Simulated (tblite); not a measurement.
# Run report: C4H13NSi2, geometry relaxation (part 3 of 4)

The same run, continued: C4H13NSi2; GFN2-xTB geometry optimisation, gas phase (tblite 0.8.0). It belongs to a series of runs on one base structure; here: C replaced by Si.

Geometry of the input (Å):
```
N  -0.0362  2.0431  0.8076
Si -0.9365  0.9887  -0.3056
C  -1.6969  -0.5192  0.4336
C  -1.3212  -1.2885  -0.8094
C  -0.0630  -0.5098  -0.9276
C  0.9981  -1.0107  -0.0218
Si 2.2809  0.3564  0.2118
H  -0.5499  2.9792  0.8638
H  0.0309  1.6592  1.7669
H  -1.8107  1.6817  -1.2443
H  -2.8155  -0.4100  0.5467
H  -1.2952  -0.9170  1.3808
H  -1.1526  -2.3653  -0.4860
H  -2.0420  -1.2211  -1.6404
H  0.2725  -0.3232  -1.9841
H  1.5221  -1.8513  -0.5068
H  0.6454  -1.2798  0.9788
H  1.9127  1.5825  -0.4647
H  2.4584  0.5702  1.6684
H  3.5936  -0.1542  -0.2708
```

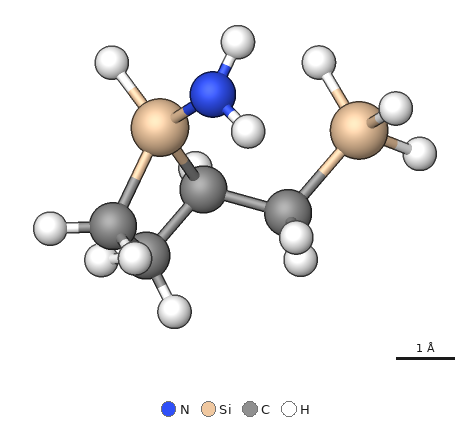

**Figure 1.** The geometry at step 121 of the log (ball-and-stick view, seen at a tilt).

Trajectory as extended XYZ, continued:
```
20
Properties=species:S:1:pos:R:3:forces:R:3 step=90 energy=-586.51601
N    -0.5881    1.9060    1.2652   -0.0260   0.0160  -0.0280
Si   -1.1090    1.0201   -0.1176   -0.0280   0.0170  -0.0040
C    -2.1688   -0.5227    0.2520   -0.0010  -0.0120  -0.0200
C    -1.2669   -1.3847   -0.6534    0.0060  -0.0060  -0.0030
C    -0.0683   -0.4262   -0.8395    0.0080   0.0120   0.0100
C     1.1315   -0.8388    0.0133    0.0120  -0.0030   0.0050
Si    2.5979    0.3737   -0.0573   -0.0070  -0.0210  -0.0140
H    -0.1622    2.8069    1.1269    0.0100  -0.0270   0.0180
H    -0.1223    1.4121    2.0092    0.0030   0.0220   0.0060
H    -1.6280    1.9961   -1.0745    0.0170  -0.0010   0.0130
H    -3.2118   -0.5170   -0.0546    0.0060   0.0040   0.0120
H    -2.1412   -0.8498    1.2899    0.0040  -0.0010  -0.0110
H    -0.9829   -2.3406   -0.2113   -0.0240  -0.0040   0.0120
H    -1.7550   -1.5881   -1.6063   -0.0070   0.0090  -0.0010
H     0.2494   -0.3598   -1.8824    0.0000  -0.0080   0.0060
H     1.4574   -1.8349   -0.3027    0.0280   0.0060  -0.0010
H     0.7973   -0.9455    1.0486    0.0160  -0.0320   0.0030
H     2.3335    1.4345   -1.0313   -0.0020   0.0230  -0.0130
H     2.8006    0.9908    1.2591    0.0010   0.0160   0.0100
H     3.8318   -0.3214   -0.4365   -0.0150  -0.0120   0.0020
20
Properties=species:S:1:pos:R:3:forces:R:3 step=95 energy=-586.51787
N    -0.6189    1.9070    1.2737    0.0350   0.0330   0.0270
Si   -1.1124    1.0252   -0.1214    0.0380  -0.0080   0.0110
C    -2.1762   -0.5145    0.2445    0.0000   0.0060   0.0070
C    -1.2655   -1.3859   -0.6419   -0.0120  -0.0030   0.0020
C    -0.0671   -0.4265   -0.8336    0.0030  -0.0200   0.0080
C     1.1439   -0.8424    0.0026    0.0040   0.0090   0.0150
Si    2.6081    0.3726   -0.0720   -0.0130   0.0260   0.0080
H    -0.1565    2.7928    1.1491   -0.0160  -0.0470   0.0000
H    -0.1964    1.4063    2.0400   -0.0220   0.0240  -0.0240
H    -1.5991    2.0126   -1.0822   -0.0020  -0.0060   0.0000
H    -3.2181   -0.5104   -0.0657    0.0140  -0.0080   0.0060
H    -2.1496   -0.8336    1.2853   -0.0270   0.0140  -0.0100
H    -0.9867   -2.3316   -0.1749   -0.0010  -0.0070  -0.0260
H    -1.7457   -1.6074   -1.5948    0.0030   0.0000   0.0070
H     0.2387   -0.3609   -1.8804    0.0080  -0.0030   0.0100
H     1.4743   -1.8349   -0.3229   -0.0080   0.0280  -0.0140
H     0.8240   -0.9600    1.0416    0.0020  -0.0170  -0.0050
H     2.3560    1.4356   -1.0492   -0.0070  -0.0140  -0.0040
H     2.8051    1.0017    1.2419    0.0010  -0.0080  -0.0200
H     3.8371   -0.3351   -0.4425   -0.0010   0.0000   0.0040
20
Properties=species:S:1:pos:R:3:forces:R:3 step=100 energy=-586.51892
N    -0.6314    1.9002    1.2888    0.0220  -0.0090   0.0100
Si   -1.1059    1.0270   -0.1190   -0.0220  -0.0010   0.0090
C    -2.1820   -0.5074    0.2347    0.0010  -0.0090  -0.0020
C    -1.2631   -1.3878   -0.6344    0.0120   0.0040   0.0010
C    -0.0644   -0.4287   -0.8259   -0.0070   0.0150  -0.0040
C     1.1495   -0.8373    0.0079   -0.0100  -0.0120  -0.0090
Si    2.6091    0.3797   -0.0879    0.0120  -0.0040  -0.0060
H    -0.1331    2.7664    1.1733    0.0020   0.0030  -0.0060
H    -0.2475    1.3891    2.0683   -0.0180   0.0150  -0.0160
H    -1.5813    2.0213   -1.0800    0.0130  -0.0150   0.0130
H    -3.2178   -0.5016   -0.0925   -0.0140   0.0100  -0.0150
H    -2.1789   -0.8214    1.2767   -0.0040  -0.0010   0.0110
H    -0.9856   -2.3283   -0.1571    0.0010  -0.0080   0.0010
H    -1.7331   -1.6235   -1.5890   -0.0080   0.0180   0.0040
H     0.2412   -0.3637   -1.8725    0.0050  -0.0040  -0.0030
H     1.4800   -1.8276   -0.3205    0.0150  -0.0130  -0.0080
H     0.8355   -0.9567    1.0478    0.0020  -0.0020   0.0100
H     2.3592    1.4265   -1.0822   -0.0150  -0.0070  -0.0070
H     2.8134    1.0270    1.2137    0.0010   0.0090   0.0100
H     3.8311   -0.3425   -0.4533    0.0130   0.0110   0.0060
20
Properties=species:S:1:pos:R:3:forces:R:3 step=106 energy=-586.51964
N    -0.6376    1.8948    1.2962   -0.0160   0.0050  -0.0200
Si   -1.1042    1.0265   -0.1166    0.0200   0.0000  -0.0030
C    -2.1874   -0.5034    0.2310    0.0010   0.0020  -0.0010
C    -1.2625   -1.3882   -0.6282   -0.0070  -0.0050  -0.0010
C    -0.0626   -0.4307   -0.8217    0.0050  -0.0090   0.0100
C     1.1549   -0.8383    0.0083    0.0120   0.0050  -0.0060
Si    2.6111    0.3841   -0.0988    0.0030  -0.0170  -0.0040
H    -0.1117    2.7456    1.1902    0.0090   0.0020  -0.0010
H    -0.3000    1.3790    2.0923    0.0100   0.0020   0.0190
H    -1.5562    2.0260   -1.0809   -0.0080   0.0050  -0.0030
H    -3.2202   -0.4942   -0.1084    0.0160   0.0020   0.0060
H    -2.1948   -0.8100    1.2756   -0.0120  -0.0160  -0.0110
H    -0.9878   -2.3284   -0.1477   -0.0050   0.0100   0.0030
H    -1.7304   -1.6244   -1.5835   -0.0030  -0.0010  -0.0030
H     0.2425   -0.3709   -1.8693   -0.0120   0.0120   0.0110
H     1.4893   -1.8270   -0.3230   -0.0090   0.0010   0.0120
H     0.8466   -0.9560    1.0507    0.0090  -0.0120  -0.0160
H     2.3521    1.4154   -1.1072   -0.0070  -0.0040   0.0010
H     2.8167    1.0467    1.1954   -0.0070   0.0050  -0.0020
H     3.8372   -0.3361   -0.4572    0.0010   0.0140   0.0080
20
Properties=species:S:1:pos:R:3:forces:R:3 step=111 energy=-586.52031
N    -0.6486    1.8991    1.3024    0.0160  -0.0020   0.0290
Si   -1.0992    1.0256   -0.1114   -0.0130   0.0060   0.0080
C    -2.1914   -0.4998    0.2281   -0.0040   0.0030   0.0010
C    -1.2617   -1.3889   -0.6211   -0.0020   0.0080  -0.0050
C    -0.0601   -0.4329   -0.8143    0.0010   0.0070  -0.0020
C     1.1641   -0.8432    0.0037   -0.0010  -0.0110   0.0070
Si    2.6163    0.3825   -0.1067   -0.0100   0.0090   0.0040
H    -0.1000    2.7355    1.1980    0.0070   0.0110  -0.0040
H    -0.3365    1.3851    2.1109   -0.0020   0.0080  -0.0020
H    -1.5457    2.0267   -1.0778   -0.0030  -0.0020  -0.0040
H    -3.2182   -0.4824   -0.1276    0.0000   0.0000   0.0020
H    -2.2197   -0.8108    1.2708    0.0040   0.0000  -0.0040
H    -0.9884   -2.3251   -0.1328   -0.0110   0.0010  -0.0080
H    -1.7270   -1.6276   -1.5771    0.0140  -0.0250  -0.0020
H     0.2362   -0.3651   -1.8634    0.0040  -0.0060  -0.0070
H     1.4974   -1.8296   -0.3337   -0.0010  -0.0130  -0.0120
H     0.8648   -0.9697    1.0470   -0.0030   0.0020   0.0080
H     2.3485    1.4024   -1.1239    0.0020   0.0030  -0.0070
H     2.8166    1.0607    1.1807   -0.0130  -0.0030  -0.0050
H     3.8473   -0.3318   -0.4548    0.0150   0.0010   0.0020
20
Properties=species:S:1:pos:R:3:forces:R:3 step=116 energy=-586.52071
N    -0.6473    1.9032    1.3080   -0.0030  -0.0070  -0.0030
Si   -1.0995    1.0266   -0.1041    0.0060  -0.0040  -0.0010
C    -2.1947   -0.4991    0.2256    0.0000   0.0000  -0.0090
C    -1.2610   -1.3883   -0.6193    0.0020  -0.0080   0.0000
C    -0.0595   -0.4316   -0.8106   -0.0040  -0.0060   0.0000
C     1.1670   -0.8469    0.0026   -0.0040   0.0040  -0.0060
Si    2.6175    0.3810   -0.1103    0.0050   0.0020  -0.0110
H    -0.0941    2.7364    1.1999    0.0050   0.0010   0.0040
H    -0.3429    1.3921    2.1209    0.0060   0.0070   0.0020
H    -1.5481    2.0250   -1.0738    0.0060  -0.0060   0.0100
H    -3.2176   -0.4768   -0.1401   -0.0120   0.0010  -0.0010
H    -2.2349   -0.8151    1.2663    0.0100   0.0050  -0.0010
H    -0.9891   -2.3226   -0.1271    0.0050  -0.0010   0.0130
H    -1.7199   -1.6370   -1.5757   -0.0020   0.0060  -0.0060
H     0.2336   -0.3617   -1.8609    0.0060   0.0020   0.0060
H     1.4984   -1.8328   -0.3397   -0.0080   0.0040  -0.0020
H     0.8711   -0.9750    1.0470   -0.0010  -0.0030  -0.0030
H     2.3492    1.3962   -1.1327    0.0040  -0.0040  -0.0040
H     2.8126    1.0668    1.1733   -0.0120  -0.0010   0.0040
H     3.8540   -0.3297   -0.4523   -0.0080   0.0080   0.0080
20
Properties=species:S:1:pos:R:3:forces:R:3 step=121 energy=-586.52095
N    -0.6480    1.9058    1.3102   -0.0030   0.0000  -0.0060
Si   -1.0960    1.0255   -0.1009    0.0020   0.0010  -0.0030
C    -2.1961   -0.4973    0.2235    0.0020  -0.0010   0.0030
C    -1.2618   -1.3890   -0.6183    0.0010   0.0010   0.0020
C    -0.0591   -0.4336   -0.8083    0.0010   0.0010  -0.0020
C     1.1696   -0.8510   -0.0005    0.0000  -0.0020   0.0000
Si    2.6164    0.3817   -0.1135   -0.0070  -0.0030   0.0070
H    -0.0876    2.7342    1.2024    0.0010   0.0010  -0.0010
H    -0.3561    1.3992    2.1301    0.0070  -0.0060   0.0070
H    -1.5399    2.0219   -1.0734    0.0000   0.0110  -0.0010
H    -3.2196   -0.4726   -0.1413    0.0040  -0.0030   0.0000
H    -2.2348   -0.8129    1.2643   -0.0050   0.0010   0.0050
H    -0.9921   -2.3216   -0.1214    0.0040  -0.0020  -0.0020
H    -1.7181   -1.6387   -1.5759   -0.0030  -0.0010   0.0010
H     0.2338   -0.3610   -1.8583   -0.0050   0.0010  -0.0050
H     1.4996   -1.8349   -0.3492    0.0060   0.0000   0.0000
H     0.8777   -0.9845    1.0443    0.0000  -0.0010   0.0000
H     2.3467    1.3916   -1.1403    0.0040   0.0010  -0.0060
H     2.8021    1.0701    1.1702   -0.0110   0.0040   0.0000
H     3.8581   -0.3223   -0.4467    0.0000  -0.0020   0.0020
20
Properties=species:S:1:pos:R:3:forces:R:3 step=126 energy=-586.52116
N    -0.6409    1.9056    1.3088    0.0080  -0.0050   0.0080
Si   -1.0933    1.0254   -0.1014   -0.0080  -0.0010   0.0030
C    -2.1935   -0.4979    0.2249   -0.0010   0.0010   0.0050
C    -1.2624   -1.3892   -0.6205   -0.0010   0.0010   0.0010
C    -0.0589   -0.4352   -0.8103   -0.0020  -0.0030   0.0000
C     1.1679   -0.8547   -0.0006    0.0020   0.0040  -0.0040
Si    2.6106    0.3818   -0.1104    0.0090   0.0160  -0.0090
H    -0.0835    2.7359    1.1985   -0.0030  -0.0030  -0.0040
H    -0.3432    1.4017    2.1290   -0.0050  -0.0030  -0.0190
H    -1.5402    2.0245   -1.0710    0.0070  -0.0040   0.0070
H    -3.2182   -0.4747   -0.1368    0.0010   0.0070  -0.0020
H    -2.2301   -0.8137    1.2658    0.0020   0.0000   0.0040
H    -0.9926   -2.3237   -0.1268   -0.0020   0.0020  -0.0070
H    -1.7211   -1.6344   -1.5783   -0.0010  -0.0060   0.0090
H     0.2337   -0.3629   -1.8606    0.0030   0.0000   0.0040
H     1.5001   -1.8381   -0.3486    0.0010   0.0010  -0.0070
H     0.8746   -0.9891    1.0439   -0.0040   0.0010  -0.0070
H     2.3442    1.3891   -1.1417    0.0010  -0.0080   0.0040
H     2.7835    1.0745    1.1726   -0.0030   0.0050   0.0020
H     3.8581   -0.3142   -0.4396   -0.0040  -0.0060   0.0120
20
Properties=species:S:1:pos:R:3:forces:R:3 step=131 energy=-586.52148
N    -0.6428    1.9075    1.3124   -0.0090   0.0110  -0.0210
Si   -1.0898    1.0248   -0.0974    0.0070  -0.0010   0.0020
C    -2.1945   -0.4951    0.2263    0.0000  -0.0030  -0.0030
C    -1.2625   -1.3905   -0.6148   -0.0010   0.0020   0.0020
C    -0.0589   -0.4373   -0.8086   -0.0030   0.0060  -0.0030
C     1.1737   -0.8599   -0.0099   -0.0040   0.0010  -0.0050
Si    2.6094    0.3851   -0.1136   -0.0010  -0.0150   0.0070
H    -0.0768    2.7317    1.2014    0.0020  -0.0020   0.0070
H    -0.3627    1.4073    2.1397    0.0130  -0.0190   0.0150
H    -1.5235    2.0288   -1.0674   -0.0050  -0.0020  -0.0050
H    -3.2166   -0.4676   -0.1422    0.0000   0.0020   0.0050
H    -2.2384   -0.8077    1.2681    0.0020  -0.0070  -0.0080
H    -0.9915   -2.3229   -0.1180   -0.0040   0.0050   0.0090
H    -1.7215   -1.6423   -1.5705   -0.0020   0.0030   0.0000
H     0.2281   -0.3605   -1.8600   -0.0050  -0.0090  -0.0060
H     1.5089   -1.8379   -0.3705   -0.0040   0.0050  -0.0030
H     0.8854   -1.0066    1.0341    0.0020   0.0000   0.0000
H     2.3506    1.3787   -1.1585    0.0010   0.0090  -0.0050
H     2.7562    1.0861    1.1680    0.0070   0.0130  -0.0050
H     3.8621   -0.3110   -0.4215    0.0050   0.0010   0.0170
20
Properties=species:S:1:pos:R:3:forces:R:3 step=136 energy=-586.52222
N    -0.6280    1.9051    1.3145    0.0400  -0.0390   0.0490
Si   -1.0878    1.0226   -0.0920   -0.0080   0.0080  -0.0160
C    -2.1945   -0.4977    0.2288    0.0000   0.0140   0.0020
C    -1.2655   -1.3919   -0.6164   -0.0060   0.0000  -0.0050
C    -0.0631   -0.4381   -0.8144    0.0010  -0.0050   0.0020
C     1.1703   -0.8625   -0.0180   -0.0010   0.0020   0.0090
Si    2.5999    0.3896   -0.1099   -0.0020   0.0200   0.0050
H    -0.0655    2.7309    1.1915   -0.0110  -0.0150   0.0170
H    -0.3162    1.3978    2.1290   -0.0180   0.0340  -0.0480
H    -1.5211    2.0368   -1.0523   -0.0120  -0.0180  -0.0080
H    -3.2168   -0.4635   -0.1392    0.0040  -0.0040   0.0010
H    -2.2402   -0.8180    1.2680    0.0040   0.0080   0.0040
H    -0.9915   -2.3231   -0.1192   -0.0030   0.0020   0.0070
H    -1.7293   -1.6463   -1.5690    0.0040   0.0070  -0.0120
H     0.2233   -0.3605   -1.8661   -0.0170  -0.0040   0.0000
H     1.5073   -1.8386   -0.3813    0.0040   0.0070  -0.0130
H     0.8818   -1.0142    1.0255    0.0010  -0.0020  -0.0010
H     2.3587    1.3677   -1.1755    0.0090  -0.0180   0.0090
H     2.7066    1.1141    1.1637    0.0110   0.0070  -0.0140
H     3.8665   -0.2998   -0.3706    0.0020  -0.0020   0.0120
20
Properties=species:S:1:pos:R:3:forces:R:3 step=141 energy=-586.52492
N    -0.6149    1.8802    1.3410   -0.0100   0.0180  -0.0350
Si   -1.0742    1.0254   -0.0821    0.0010  -0.0110   0.0190
C    -2.2035   -0.4804    0.2262   -0.0170  -0.0160  -0.0210
C    -1.2701   -1.3972   -0.5908    0.0010   0.0100   0.0130
C    -0.0718   -0.4438   -0.8170    0.0010   0.0030  -0.0040
C     1.1837   -0.8687   -0.0582    0.0110   0.0120  -0.0210
Si    2.5899    0.4101   -0.1251    0.0050  -0.0280  -0.0090
H    -0.0177    2.6837    1.2394   -0.0010  -0.0010   0.0160
H    -0.3611    1.3660    2.1679    0.0150  -0.0290   0.0230
H    -1.4719    2.0617   -1.0332   -0.0270  -0.0090  -0.0120
H    -3.2101   -0.4293   -0.1792   -0.0350  -0.0060   0.0250
H    -2.2886   -0.7977    1.2643   -0.0060   0.0350  -0.0190
H    -0.9900   -2.3055   -0.0551   -0.0070   0.0100  -0.0210
H    -1.7295   -1.6917   -1.5348    0.0120   0.0100   0.0260
H     0.1828   -0.3722   -1.8770    0.0040   0.0290  -0.0050
H     1.5313   -1.8203   -0.4729    0.0190  -0.0120   0.0520
H     0.9197   -1.0618    0.9850    0.0080  -0.0260  -0.0210
H     2.4185    1.3055   -1.2710    0.0170  -0.0140  -0.0270
H     2.5953    1.2306    1.0908   -0.0080   0.0160   0.0270
H     3.8770   -0.2839   -0.2212    0.0160   0.0120  -0.0060
20
Properties=species:S:1:pos:R:3:forces:R:3 step=146 energy=-586.52756
N    -0.6141    1.8622    1.3661    0.0220  -0.0120   0.0210
Si   -1.0712    1.0285   -0.0718    0.0100  -0.0110   0.0020
C    -2.2192   -0.4681    0.2128   -0.0020  -0.0040   0.0070
C    -1.2695   -1.3978   -0.5717   -0.0070   0.0070  -0.0140
C    -0.0743   -0.4431   -0.8170   -0.0090   0.0130   0.0210
C     1.1962   -0.8668   -0.0815   -0.0170  -0.0220   0.0110
Si    2.5951    0.4182   -0.1425   -0.0110   0.0100  -0.0080
H     0.0116    2.6469    1.2833   -0.0280  -0.0180  -0.0020
H    -0.3925    1.3379    2.1989   -0.0170   0.0000  -0.0670
H    -1.4626    2.0739   -1.0179   -0.0030  -0.0140   0.0150
H    -3.2164   -0.4077   -0.2173    0.0250  -0.0170   0.0010
H    -2.3398   -0.7758    1.2501    0.0100   0.0150  -0.0090
H    -0.9835   -2.2878   -0.0085   -0.0190   0.0280  -0.0110
H    -1.7182   -1.7265   -1.5091    0.0020   0.0060   0.0080
H     0.1604   -0.3706   -1.8828   -0.0070   0.0320   0.0380
H     1.5479   -1.8136   -0.5025    0.0200  -0.0130  -0.0280
H     0.9452   -1.0823    0.9597   -0.0010   0.0240   0.0400
H     2.4660    1.2536   -1.3390    0.0280  -0.0220  -0.0130
H     2.5456    1.3002    1.0312   -0.0140  -0.0100  -0.0030
H     3.8882   -0.2707   -0.1436    0.0200   0.0080  -0.0090
20
Properties=species:S:1:pos:R:3:forces:R:3 step=151 energy=-586.53043
N    -0.6103    1.8376    1.3829    0.0340   0.0410   0.0030
Si   -1.0749    1.0293   -0.0666   -0.0250   0.0310   0.0230
C    -2.2337   -0.4606    0.2024    0.0020   0.0040   0.0100
C    -1.2713   -1.3962   -0.5598   -0.0020  -0.0050   0.0090
C    -0.0806   -0.4382   -0.8143    0.0040   0.0160   0.0090
C     1.2003   -0.8605   -0.0957    0.0000   0.0110   0.0130
Si    2.6007    0.4251   -0.1550   -0.0110  -0.0100  -0.0010
H     0.0203    2.6208    1.3142   -0.0530  -0.0370  -0.0100
H    -0.3798    1.2899    2.1965   -0.0080  -0.0170  -0.0060
H    -1.4719    2.0831   -0.9985    0.0100   0.0100  -0.0010
H    -3.2224   -0.4002   -0.2469    0.0300  -0.0110  -0.0050
H    -2.3755   -0.7572    1.2401    0.0090  -0.0170  -0.0140
H    -0.9788   -2.2671    0.0263   -0.0060  -0.0180   0.0240
H    -1.7102   -1.7575   -1.4890   -0.0070   0.0290  -0.0200
H     0.1361   -0.3534   -1.8815    0.0240  -0.0060  -0.0040
H     1.5577   -1.8025   -0.5255   -0.0250   0.0080   0.0020
H     0.9575   -1.0771    0.9482    0.0240  -0.0080   0.0080
H     2.5335    1.2051   -1.3927    0.0120  -0.0180  -0.0100
H     2.5062    1.3536    0.9800   -0.0200  -0.0090  -0.0190
H     3.8919   -0.2636   -0.0681    0.0070   0.0040  -0.0090
```

Time and hardware: a run of the GFN2-xTB geometry optimisation behind this (20 atoms in its input) took 3.5 s of wall time on one thread of Intel Xeon Platinum 8259CL, with a peak memory of 0.18 GiB. The host was shared, so the time is rough.
